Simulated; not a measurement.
## 1T-HgBr2 monolayer in a perpendicular field

Aim: how the 1T-HgBr2 monolayer screens a field along its normal, and what the field does to its bands. A positive field points along +c.

Program: an electronic-structure code. Level of theory: plane-wave DFT, PBE-D3(BJ), built-in PAW (set soft_1); PAW set soft_1. Results are calculated unless marked as measured.

### 1. Set-up

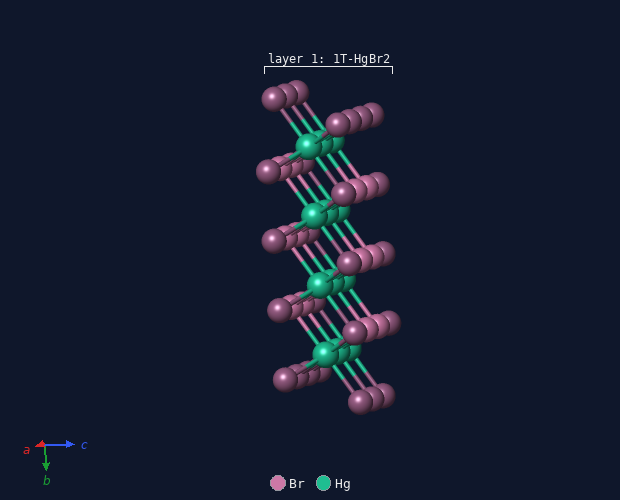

The starting structure, seen from the side, with the c axis across the page (bromine pink, mercury teal). 2×3×1 cells are drawn. Some periodic images of atoms are drawn too.

The cell holds 3 atoms: 2 Br and 1 Hg. Cell: a = 3.444 Å, b = 3.444 Å, c = 36.844 Å, α = 90.0°, β = 90.0°, γ = 120.0°. Vacuum lies along c.

Structure file:

```cif
data_structure
_symmetry_space_group_name_H-M 'P 1'
_symmetry_Int_Tables_number 1
_cell_length_a 3.4439
_cell_length_b 3.4439
_cell_length_c 36.8443
_cell_angle_alpha 90.000
_cell_angle_beta 90.000
_cell_angle_gamma 120.000
_cell_volume 378.44
loop_
_atom_site_label
_atom_site_type_symbol
_atom_site_fract_x
_atom_site_fract_y
_atom_site_fract_z
_atom_site_occupancy
Br1 Br 0.66667 0.33333 0.46004 1
Hg2 Hg 0.00000 0.00000 0.50000 1
Br3 Br 0.33333 0.66667 0.53996 1
```

### 2. Relaxing the slab

The starting cell is a guess, so the in-plane lattice and the atoms are relaxed first, with the slab cut off from its images along the normal.

File input.yaml:

```yaml
crystal:
  lattice:
    - [3.443864, 0.0, 0.0]
    - [-1.721932, 2.9824737112, 0.0]
    - [0.0, 0.0, 36.8443343885]
  atoms:
    - { symbol: Br, position: [0.6666666667, 0.3333333333, 0.4600435937] }
    - { symbol: Hg, position: [0.0, 0.0, 0.5] }
    - { symbol: Br, position: [0.3333333333, 0.6666666667, 0.5399564063] }
  periodic: [true, true, false]
kpoints:
  mp_grid: { grid: [12, 12, 1] }
hamiltonian:
  xc: pbe
  dispersion: d3bj
  pseudopotentials: { kind: paw, paw: { folder: soft_1 } }
scf:
  occupations: { method: fermi_dirac, width: 0.05 }
  convergence: { dr2_threshold: 1.0e-09 }
relax:
  f_tol: 0.004
  max_steps: 90
  cell: {}
output:
  write_potential: true
  write_density: true
  volumetric_format: npy
```

Launch:

```bash
$ dft run input.yaml --threads 2 --pin off --max-ram 3072MiB --backend cpu --events-out ev --progress --plain --runs-dir out
```

Numbers of over 12 decimals in the logs are rounded to 6 here.

Log:

```text
Warning: relax.cell: scf.convergence.dr2_threshold = 1e-9 eV is looser than the 1.79044839342e-10 eV advised for a relaxation that steers and ends on the stress (1e-10 eV for each atom of the cell: 3, times the square of relax.cell.stress_2d_tol = 0.05 N/m over 12.9 Å (the atoms' height at the walk's start and 5 Å past either face), 3.863e-2 GPa, over a crystal's default 0.05). What an SCF threshold leaves in a stress goes as its square root, and in the free energy as the threshold itself, and one threshold admits the most on a small cell: [figures from the program's tests cut] Set scf.convergence.dr2_threshold to 1.79044839342e-10 eV or tighter. [rest of the remark cut]
Engine: dft, aarch64-unknown-linux-gnu
Pseudopotentials: kind: paw
Pseudopotential: Br, paw, valence charge 7, recommended cutoff 420 eV (normal), soft_1/Br.paw
Pseudopotential: Hg, paw, valence charge 20, recommended cutoff 420 eV (normal), soft_1/Hg.paw
Functional definition: PBE
  parameter kappa = 0.804
  parameter beta = 0.066725
  exchange = pbe_x(kappa = kappa, mu = beta*pi^2/3)
  correlation = pbe_c(beta = beta)
Crystal: 3 atoms, lattice volume = 378.437 Å³
Basis set: ecut = 420 eV, 7359 PW (Γ), exchange–correlation on 48×48×500 points (8 copies of the dense FFT grid, shifted against one another)
Bands: 21, of which v1, the nominal top of the filled ones, is band 17 counted from 1 (16 counted from 0)
Symmetry: 12 space group operations
Space group: P-3m1 (ITA 164), of the structure as read, at distance tolerance 7.2e-5 Å
k-points: 19 of 144
Non-local potential: Br, projectors of the file, l = 0: 2, l = 1: 2, l = 2: 2
Non-local potential: Hg, projectors of the file, l = 0: 3, l = 1: 2, l = 2: 2, l = 3: 1
PAW form: soft (Blöchl's): semilocal exchange-correlation on the pseudo side does not see the compensation charge
PAW one-centre angular grid: Br, 110 points (default); XC on 64 Gauss nodes
PAW one-centre angular grid: Hg, 590 points (default); XC on 64 Gauss nodes
Initial density: superposition of atomic densities (neutral atoms: chi_scale 0, normalization atom)
Initial wavefunctions: pseudopotential atomic-orbital guess
Functional: x = pbe(κ = 0.804, μ = 0.219515), c = pbe(β = 0.066725)
SCF iter   1: F=—  HF=-19381.263350 eV  |F-HF|=—  |Δ(HF+E_count)|=         —  Δρ=1.39e-2  dr2=1.64e0  ethr=3.10e-3  ⟨swp⟩=16.8  Hψ=3768  notcnv=0
preconditioner: auto → Resta (q_TF=auto, 1.826 Å⁻¹)  ε∞=1.6  [insulator: Δε(μ)=2.653 eV  Ē_g=12.092 eV  σ=0.050 eV  W_gap=1.00  n_scr=20 (ndim 8)  ℏωp=9.7 eV  f_vac=0.811  D(μ)=0.00/eV (n_scr^D=0)  ε∞_Penn≈1.6  vacuum switching on, ρ_ref=1.1e-2 e/Å³]
SCF iter   2: F=—  HF=-19380.792680 eV  |F-HF|=—  |Δ(HF+E_count)|=   4.71e-1  Δρ=6.02e-3  dr2=1.41e-1  ethr=3.10e-3  ⟨swp⟩=4.8  Hψ=1162  notcnv=0
SCF iter   3: F=—  HF=-19380.753069 eV  |F-HF|=—  |Δ(HF+E_count)|=   3.96e-2  Δρ=2.54e-3  dr2=1.51e-2  ethr=4.16e-4  ⟨swp⟩=4.4  Hψ=1086  notcnv=0
SCF iter   4: F=—  HF=-19380.750660 eV  |F-HF|=—  |Δ(HF+E_count)|=   2.41e-3  Δρ=9.00e-4  dr2=2.17e-3  ethr=4.44e-5  ⟨swp⟩=3.1  Hψ=879  notcnv=0
SCF iter   5: F=—  HF=-19380.750381 eV  |F-HF|=—  |Δ(HF+E_count)|=   2.79e-4  Δρ=2.13e-4  dr2=1.10e-4  ethr=6.39e-6  ⟨swp⟩=3.5  Hψ=841  notcnv=0
SCF iter   6: F=—  HF=-19380.750363 eV  |F-HF|=—  |Δ(HF+E_count)|=   1.75e-5  Δρ=4.01e-5  dr2=3.76e-6  ethr=3.24e-7  ⟨swp⟩=3.6  Hψ=963  notcnv=0
SCF iter   7: F=—  HF=-19380.750355 eV  |F-HF|=—  |Δ(HF+E_count)|=   8.54e-6  Δρ=6.92e-6  dr2=1.21e-7  ethr=1.10e-8  ⟨swp⟩=3.3  Hψ=900  notcnv=0
SCF iter   8: F=—  HF=-19380.750214 eV  |F-HF|=—  |Δ(HF+E_count)|=   1.41e-4  Δρ=1.36e-6  dr2=8.34e-9  ethr=3.55e-10  ⟨swp⟩=3.6  Hψ=1039  notcnv=0
SCF iter   9: F=-19380.750214 eV  HF=-19380.750214 eV  |F-HF|=1.82e-10  |Δ(HF+E_count)|=   1.57e-9  Δρ=1.05e-7  dr2=3.08e-11  ethr=2.94e-12  ⟨swp⟩=13.6  Hψ=3658  notcnv=0
SCF 1 converged in 9 iterations: F = -19380.750214 eV  dr2 = 3.08e-11
  greatest PAW one-centre occupation: 1.000 electrons in one spin orbital (limit 2), on the Hg atom at site 1 (counted from 0), in its partial waves of l = 0
relax step   1: F+E_penalty+E_count = -19380.75021406 eV  Δ(F+E_penalty+E_count) = +0.000e0 eV  max|allowed force component| = 5.353e0 eV/Å  Δτ_max = 0.0000 Å  P = +28.891 N/m  Ω = 378.437 Å³  fix = [c, alpha, beta]  reactions: c +0.000 N/m  (9 SCF iters, accepted)
Crystal: 3 atoms, lattice volume = 389.614 Å³
Basis set: ecut = 420 eV, 7605 PW (Γ), exchange–correlation on 48×48×500 points (8 copies of the dense FFT grid, shifted against one another)
Initial density: handed on by an earlier stage of this run
Initial wavefunctions: those handed on with the density
iter 1 solved again at ethr=7.17e-5 eV; its pass at ethr=3.10e-3 eV (dr2=2.44e-2 eV) is discarded
SCF iter   1: F=—  HF=-19382.593984 eV  |F-HF|=—  |Δ(HF+E_count)|=         —  Δρ=2.40e-3  dr2=2.47e-2  ethr=7.17e-5  ⟨swp⟩=3.3  Hψ=3540  notcnv=0
preconditioner: auto → Resta (q_TF=auto, 1.817 Å⁻¹)  ε∞=1.7  [insulator: Δε(μ)=1.999 eV  Ē_g=11.694 eV  σ=0.050 eV  W_gap=1.00  n_scr=20 (ndim 8)  ℏωp=9.6 eV  f_vac=0.802  D(μ)=0.00/eV (n_scr^D=0)  ε∞_Penn≈1.7  vacuum switching on, ρ_ref=9.9e-3 e/Å³]
SCF iter   2: F=—  HF=-19382.587356 eV  |F-HF|=—  |Δ(HF+E_count)|=   6.63e-3  Δρ=1.06e-3  dr2=3.78e-3  ethr=7.17e-5  ⟨swp⟩=2.3  Hψ=654  notcnv=0
SCF iter   3: F=—  HF=-19382.587075 eV  |F-HF|=—  |Δ(HF+E_count)|=   2.81e-4  Δρ=3.91e-4  dr2=9.37e-4  ethr=1.11e-5  ⟨swp⟩=2.8  Hψ=739  notcnv=0
SCF iter   4: F=—  HF=-19382.586983 eV  |F-HF|=—  |Δ(HF+E_count)|=   9.14e-5  Δρ=1.21e-4  dr2=7.48e-5  ethr=2.76e-6  ⟨swp⟩=3.5  Hψ=750  notcnv=0
SCF iter   5: F=—  HF=-19382.586989 eV  |F-HF|=—  |Δ(HF+E_count)|=   5.75e-6  Δρ=3.53e-5  dr2=3.47e-6  ethr=2.20e-7  ⟨swp⟩=3.3  Hψ=814  notcnv=0
SCF iter   6: F=—  HF=-19382.586855 eV  |F-HF|=—  |Δ(HF+E_count)|=   1.35e-4  Δρ=6.43e-6  dr2=1.08e-7  ethr=1.02e-8  ⟨swp⟩=3.4  Hψ=934  notcnv=0
SCF iter   7: F=—  HF=-19382.586855 eV  |F-HF|=—  |Δ(HF+E_count)|=   1.44e-7  Δρ=1.36e-6  dr2=4.29e-9  ethr=3.17e-10  ⟨swp⟩=3.3  Hψ=919  notcnv=0
SCF iter   8: F=-19382.586855 eV  HF=-19382.586855 eV  |F-HF|=1.93e-10  |Δ(HF+E_count)|=   9.07e-9  Δρ=2.66e-7  dr2=2.37e-10  ethr=2.94e-12  ⟨swp⟩=12.6  Hψ=3472  notcnv=0
SCF 2 converged in 8 iterations: F = -19382.586855 eV  dr2 = 2.37e-10
relax step   2: F+E_penalty+E_count = -19382.58685482 eV  Δ(F+E_penalty+E_count) = -1.837e0 eV  max|allowed force component| = 2.202e0 eV/Å  Δτ_max = 0.1951 Å  P = +15.337 N/m  Ω = 389.614 Å³  energy of the carried Pulay correction = -4.630e-4 eV  fix = [c, alpha, beta]  reactions: c +0.000 N/m  (8 SCF iters, accepted)
Crystal: 3 atoms, lattice volume = 427.931 Å³
[...]
relax step   6: F+E_penalty+E_count = -19383.80971684 eV  Δ(F+E_penalty+E_count) = -1.684e-3 eV  max|allowed force component| = 1.110e-3 eV/Å  Δτ_max = 0.0094 Å  P = -0.003 N/m  Ω = 510.548 Å³  energy of the carried Pulay correction = -4.733e-3 eV  fix = [c, alpha, beta]  reactions: c -0.000 N/m  (6 SCF iters, accepted)
relax step   7: F+E_penalty+E_count = -19383.83638899 eV  Δ(F+E_penalty+E_count) = -2.667e-2 eV  max|allowed force component| = 1.854e-3 eV/Å  Δτ_max = 0.0000 Å  P = +0.506 N/m  Ω = 510.548 Å³  fix = [c, alpha, beta]  reactions: c +0.000 N/m  stress off target by 5.06e-1 N/m on what of the cell is left free  SCF on the basis re-selected at this cell (its energy is not comparable with the rows above)  (7 SCF iters)
relax step   8: F+E_penalty+E_count = -19383.84189113 eV  Δ(F+E_penalty+E_count) = -5.502e-3 eV  max|allowed force component| = 1.515e-2 eV/Å  Δτ_max = 0.0183 Å  P = +0.133 N/m  Ω = 520.650 Å³  energy of the carried Pulay correction = -2.321e-4 eV  fix = [c, alpha, beta]  reactions: c +0.000 N/m  (7 SCF iters, accepted)
relax step   9: F+E_penalty+E_count = -19383.84234424 eV  Δ(F+E_penalty+E_count) = -4.531e-4 eV  max|allowed force component| = 3.373e-2 eV/Å  Δτ_max = 0.0198 Å  P = +0.097 N/m  Ω = 525.469 Å³  energy of the carried Pulay correction = -3.461e-4 eV  fix = [c, alpha, beta]  reactions: c +0.000 N/m  (7 SCF iters, accepted)
relax step  10: F+E_penalty+E_count = -19383.84256298 eV  Δ(F+E_penalty+E_count) = -2.187e-4 eV  max|allowed force component| = 7.619e-4 eV/Å  Δτ_max = 0.0055 Å  P = -0.008 N/m  Ω = 526.180 Å³  energy of the carried Pulay correction = -3.631e-4 eV  fix = [c, alpha, beta]  reactions: c -0.000 N/m  (6 SCF iters, accepted)
Basis set: ecut = 420 eV, 10239 PW (Γ), exchange–correlation on 60×60×500 points (8 copies of the dense FFT grid, shifted against one another)
iter 1 solved again at ethr=2.63e-6 eV; its pass at ethr=3.10e-3 eV (dr2=8.94e-4 eV) is discarded
SCF iter   1: F=—  HF=-19383.840435 eV  |F-HF|=—  |Δ(HF+E_count)|=         —  Δρ=7.26e-5  dr2=8.96e-7  ethr=2.63e-6  ⟨swp⟩=4.3  Hψ=4953  notcnv=0
eigensolver tolerance schedule: the retry pair's looser diagonalisation over-reported the residual by 996.89 of it (diagonalisation noise at 5.51 of the residual, at the tolerance the schedule requests for it); recorded, not acted on — ethr = c·dr2/N_el stays at c = 1.0e-1
preconditioner: auto → Resta (q_TF=auto, 1.728 Å⁻¹)  ε∞=1.6  [insulator: Δε(μ)=2.099 eV  Ē_g=10.760 eV  σ=0.050 eV  W_gap=1.00  n_scr=20 (ndim 8)  ℏωp=8.3 eV  f_vac=0.809  D(μ)=0.00/eV (n_scr^D=0)  ε∞_Penn≈1.6  vacuum switching on, ρ_ref=8.4e-3 e/Å³]
SCF iter   2: F=—  HF=-19383.842010 eV  |F-HF|=—  |Δ(HF+E_count)|=   1.57e-3  Δρ=3.62e-5  dr2=2.19e-7  ethr=2.64e-9  ⟨swp⟩=4.4  Hψ=1309  notcnv=0
SCF iter   3: F=—  HF=-19383.842851 eV  |F-HF|=—  |Δ(HF+E_count)|=   8.41e-4  Δρ=5.57e-6  dr2=5.11e-8  ethr=6.44e-10  ⟨swp⟩=3.3  Hψ=786  notcnv=0
SCF iter   4: F=—  HF=-19383.842898 eV  |F-HF|=—  |Δ(HF+E_count)|=   4.67e-5  Δρ=9.00e-7  dr2=1.03e-9  ethr=2.94e-12  ⟨swp⟩=18.5  Hψ=4384  notcnv=0
iter 5 met the thresholds in force, and the SCF goes on: an eigenvalue changes by 1.18 meV, over its tolerance of 1.08 meV (output.eigenvalues, Limitations)
SCF iter   5: F=-19383.842902 eV  HF=-19383.842901 eV  |F-HF|=4.36e-7  |Δ(HF+E_count)|=   3.48e-6  Δρ=2.26e-7  dr2=1.58e-10  ethr=2.94e-12  ⟨swp⟩=14.6  Hψ=3268  notcnv=0
SCF iter   6: F=-19383.842902 eV  HF=-19383.842902 eV  |F-HF|=3.35e-8  |Δ(HF+E_count)|=   4.02e-7  Δρ=4.41e-8  dr2=1.17e-11  ethr=1.00e-12  ⟨swp⟩=8.6  Hψ=2562  notcnv=0
SCF 11 converged in 6 iterations: F = -19383.842902 eV  dr2 = 1.17e-11
relax step  11: F+E_penalty+E_count = -19383.84290183 eV  Δ(F+E_penalty+E_count) = -3.389e-4 eV  max|allowed force component| = 7.845e-4 eV/Å  Δτ_max = 0.0000 Å  P = -0.010 N/m  Ω = 526.180 Å³  fix = [c, alpha, beta]  reactions: c -0.000 N/m  stress off target by 1.04e-2 N/m on what of the cell is left free  SCF on the basis re-selected at this cell (its energy is not comparable with the rows above)  (6 SCF iters)
basis re-selected at this cell: Δ(F+E_penalty+E_count) = -3.389e-4 eV, ΔP = -0.002 N/m vs the last step (what re-selecting the basis moved, of the pressure what is left beyond the Pulay correction that the steps carried, after the strain that the cell walked since its last selection, with what the two solves' SCF thresholds leave and, on support functions, any second-order correction that the steps lacked; it is no measure of the basis error at this ecutwfc). The dense FFT grid was sized anew with the basis: this SCF ran on 30×30×250 points, the steps before it on 27×27×250, so part of this shift can come from that change (see relax.cell in the input reference). [rest of the remark cut]
WARN: The input density's exchange-correlation potential varies sharply where the density is thin. Do not read a vacuum level from v_tot or v_xc, or from such a field of the output density. On a cell that repeats whose density bears no net charge and no dipole along the vacuum's axis use v_es (v_loc + v_h of the components); under efield.dipole_correction with no amplitude use v_es + v_field, which holds any external [...]
SCF converged after 6 iterations
an eigenvalue changed by more than its tolerance at an iteration that met the thresholds in force, so the SCF went on 1 time: the last check found none over its tolerance
Free energy (F): -19383.842902 eV
Harris-Foulkes:  -19383.842902 eV  (|F-HF|=3.35e-8)
Internal energy: -19383.842902 eV  (E = F + TS)
E sigma→0 (E₀):  -19383.842902 eV
Fermi energy:    -5.817438 eV
--- Per-component energies (eV) ---
  E_band       = -957.009756
  E_kinetic    = 835.974890
  E_local      = -61394.825869  (includes V_loc(G=0)·N_el)
  E_nonlocal   = 187.230403
  E_hartree    = 30171.878149
  E_xc         = -601.498347
  E_vxc        = -463.866768  (∫ρ·V_xc dr)
  E_paw        = -14584.869719  (= ΣΔE_a)
  E_vpaw       = -465.279161  (= ΣTr[D̂ρ^β])
  E_aug_tail   = 0.000492  (compensation charges beyond the density's cutoff)
  E_ewald      = 26002.876775
  E_disp       = -0.609675  (pairwise vdW)
  E_smearing   = -0.000000  (= −TS)
  E_closure    = 0.000000  (closes the sum)
  Σ components = -19383.842902   (vs F -19383.842902, Δ=0.00e0)
--- Forces (eV/Å), atoms counted from 1 ---
  atom   1  Br     0.00000000     0.00000000     0.00078454
  atom   2  Hg    -0.00000000     0.00000000     0.00000000
  atom   3  Br    -0.00000000     0.00000000    -0.00078454
  max |Σ_I F_I| component: 2.62e-31 eV/Å
--- 2D stress c σ (N/m, compression-positive) ---
       -0.010438      -0.000000       0.000000
       -0.000000      -0.010438      -0.000000
        0.000000      -0.000000      -0.000000
  P = ½ c Tr σ = -0.0104 N/m
--- Band table (eV; the first three rows and the last of 19) ---
  k-point 0: bands = [... 13 lower, -7.6668, -7.6668, -6.9213, -6.9213, -4.8219, -1.8543 (-1.8543°), -0.3225, -0.3127]
  k-point 1: bands = [... 13 lower, -7.8350, -7.7085, -7.1062, -6.9446, -4.6495, -1.5924 (-1.5924°), -0.3297, -0.2473]
  k-point 2: bands = [... 13 lower, -7.9085, -7.8357, -7.4710, -6.9917, -4.3330, -1.0862 (-1.0862°), -0.3804, -0.0242]
  k-point 18: bands = [... 13 lower, -9.0635, -8.9479, -7.3712, -7.3712, -4.1046, 0.1684, 0.1684, 1.7236]
  ° read free of the cell's end (the report's vacuum.weakly_bound_levels)
--- Relaxed structure (9 steps of the walk, 9 accepted, 2 SCFs on fresh bases) ---
  F+E_penalty+E_count = -19383.84290183 eV   max|allowed force component| = 7.845e-4 eV/Å   (the final SCF, on the basis selected at the relaxed cell)
  cell:  # Å, volume = 526.1802 Å³
    - [4.060847, 0, 0]
    - [-2.030423, 3.516796, 0]
    - [0, 0, 36.8443343885]
  atoms:
    - { symbol: Br, position: [0.666667, 0.333333, 0.456312] }
    - { symbol: Hg, position: [0, 0, 0.500000] }
    - { symbol: Br, position: [0.333333, 0.666667, 0.543688] }
```

Elapsed: 60 s, on 2 threads of Arm Neoverse V1, shared host; peak memory 0.73 GiB; 2 min of CPU time.

Step by step:

```tsv
step	energy less that of the first step (eV)	largest force component (eV/Å)	volume (Å³)
1	0.0000	5.3531	378.44
2	-1.8366	2.2016	389.61
3	-2.6629	0.8126	427.93
4	-2.9745	0.2267	468.00
5	-3.0578	0.0214	504.03
6	-3.0595	0.0011	510.55
7*	-3.0862	0.0019	510.55
8	-3.0917	0.0151	520.65
9	-3.0921	0.0337	525.47
10	-3.0923	0.0008	526.18
11*	-3.0927	0.0008	526.18
```

Relaxation steps marked * repeat the geometry before them on a plane-wave basis chosen anew for their cell, so energy and pressure can jump there.

Forces are held to the 12 operations that the run works with; a distortion that breaks them can't arise in this run.

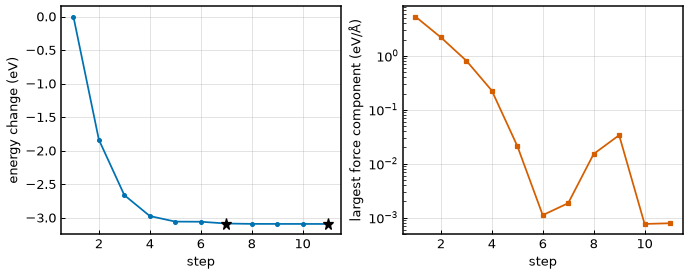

Energy and largest force along the relaxation. Stars mark steps on a basis chosen anew.

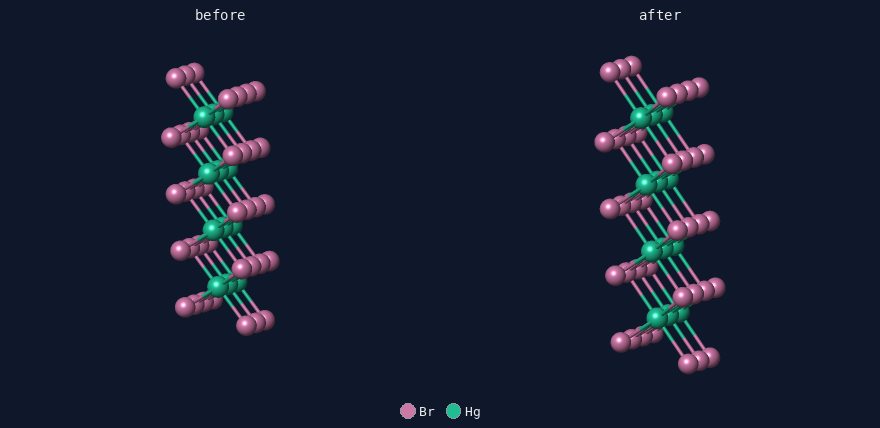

Before and after, at one scale.

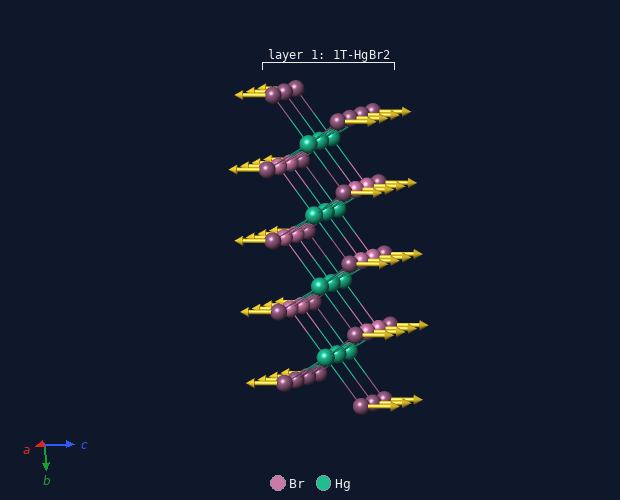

Displacements in the relaxation, exaggerated, measured against the changing cell; the longest in the cell stands for 0.14 Å. 2×3×1 cells are drawn. Some periodic images of atoms are drawn too.

```tsv
cell as run	before	after	change
a (Å)	3.444	4.061	+17.9 %
b (Å)	3.444	4.061	+17.9 %
```

The atoms that moved most (Å, along periodic axes as changes of fractional coordinates times the final cell, across vacuum about the mean position):

```tsv
atom	dx	dy	dz	length
Br1	0.000	0.000	-0.137	0.137
Br3	0.000	0.000	0.137	0.137
```

The relaxed structure:

```xyz
3
Lattice="4.0608 0.0000 0.0000 -2.0304 3.5168 0.0000 0.0000 0.0000 36.8443" Properties=species:S:1:pos:R:3
Br    2.0304    1.1723   16.8125
Hg    0.0000    0.0000   18.4222
Br    0.0000    2.3445   20.0318
```

This step gave:

```
gap on the k-mesh : 2.099 eV
```

The lattice constant a goes from 3.444 to 4.061 Å.

[end of part 1 of 2]

[Logs are printed without paths, hosts, clocks, repeated set-up lines and the standing remarks that a program may print on its own settings, such as how far it seeks lower states.]

[Hosts, paths, dates, database ids (printed as entryN), source tags and the programs' standing remarks are cut or masked in the printed files.]

[Maps of the electrostatic potential energy from the program leave out the sawtooth potential of an applied field or a dipole correction, so their vacuum need not be flat; planar profiles and work functions include it.]
